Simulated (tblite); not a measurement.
CH₇F₃O₂SSi₃: frequency calculation

CH₇F₃O₂SSi₃, SMILES O=S(=O)([SiH2][SiH2][SiH3])C(F)(F)F, computed with GFN2-xTB harmonic vibrations, gas phase (tblite 0.8.0).

It belongs to a series of runs on one base structure; here: H replaced by SiH3.

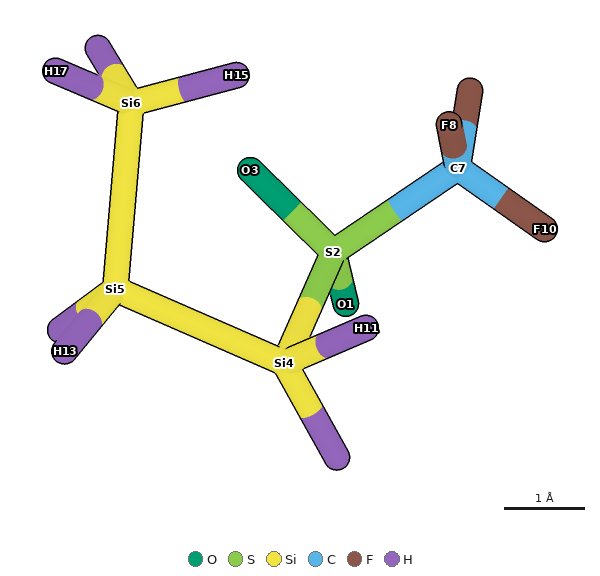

The structure as given in the input (stick view, seen at a tilt; atoms are numbered from 1 in the order of the input). Bond lengths as drawn: C–F 1.32 to 1.34 Å, C–S 1.90 Å, H–Si 1.45 to 1.48 Å, O–S 1.44 to 1.47 Å, Si–Si 2.33 to 2.35 Å and S–Si 2.22 Å.

**Summary**

| quantity | value |
| --- | --- |
| outcome | converged |
| total energy | −992.1269 eV |
| zero-point energy | 49.2530 kcal/mol |
| hardware | 1 CPU thread, shared host |
| wall time | 1.2 s |
| peak memory | 0.18 GiB |

**Input file**
```
{"job": {"kind": "ir", "xc": "GFN2-xTB", "basis": "xTB"}, "charge": 0, "multiplicity": 1}
O     -2.117709    -1.516679     1.168321
S     -1.270996    -0.525662     0.555936
O     -0.330911     0.139986     1.463468
Si     0.073449    -1.377519    -0.987286
Si     1.969878    -1.053750     0.320120
Si     1.972218     1.160108     1.122582
C     -2.410463     0.925675     0.085239
F     -1.635674     1.817102    -0.557226
F     -2.989560     1.524584     1.110995
F     -3.348256     0.526004    -0.778878
H     -0.245684    -0.373880    -2.016096
H     -0.827379    -2.467096    -1.392234
H      3.070330    -1.541819    -0.545822
H      1.879616    -2.120404     1.339112
H      1.155134     2.005872     0.255611
H      1.689176     1.245458     2.545753
H      3.359833     1.644049     0.949957
```

The first line tells a small driver script what to run in tblite; the rest is the geometry in Å.

Command:
```bash
OMP_NUM_THREADS=1 python <driver script> task.json out
```

**Output**
```
mode    cm-1     km/mol
  1      22.0      0.11
  2      30.9      0.12
  3      37.2      0.37
  4      67.7      3.13
  5      90.0      3.07
  6     113.5     10.99
  7     131.7      7.28
  8     140.9      1.66
  9     165.0      0.48
 10     249.8      3.13
 11     272.6      3.84
 12     285.6     20.37
 13     304.3      2.37
 14     334.5     86.93
 15     346.5     22.08
 16     394.1     41.92
 17     436.8      3.55
 18     447.2     36.85
 19     464.4      2.90
 20     469.2     69.17
 21     487.5     26.06
 22     502.8     46.60
 23     537.5     15.40
 24     562.3    228.97
 25     594.0    286.06
 26     610.7     76.22
 27     662.2     30.20
 28     709.0     32.97
 29     730.3    453.28
 30     806.1    335.58
 31     830.0    353.92
 32     850.3     23.07
 33     860.1    162.75
 34    1046.6    170.71
 35    1075.1    162.91
 36    1087.5    166.50
 37    1148.8    225.69
 38    1207.6    515.28
 39    2089.2    219.79
 40    2121.8    318.03
 41    2128.7    163.78
 42    2172.7    327.20
 43    2223.8     93.85
 44    2266.7    196.69
 45    2337.8    209.14
```

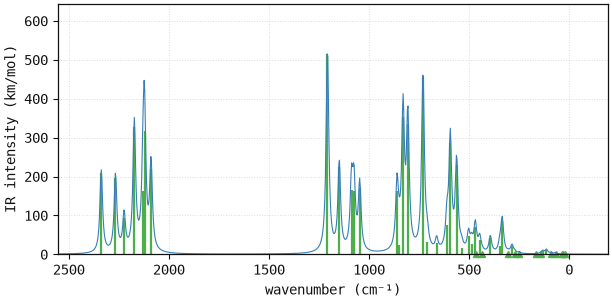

Harmonic infrared spectrum, unscaled: sticks (degenerate modes added up, dark ones marked on the axis) with a Lorentzian envelope of 16 cm⁻¹ full width, scaled to the tallest stick. 45 modes from 22 to 2338 cm⁻¹, none imaginary. The strongest line is at 1208 cm⁻¹ (515 km/mol).

Hardware used: one thread of Arm Neoverse V1. The machine was shared with other jobs.
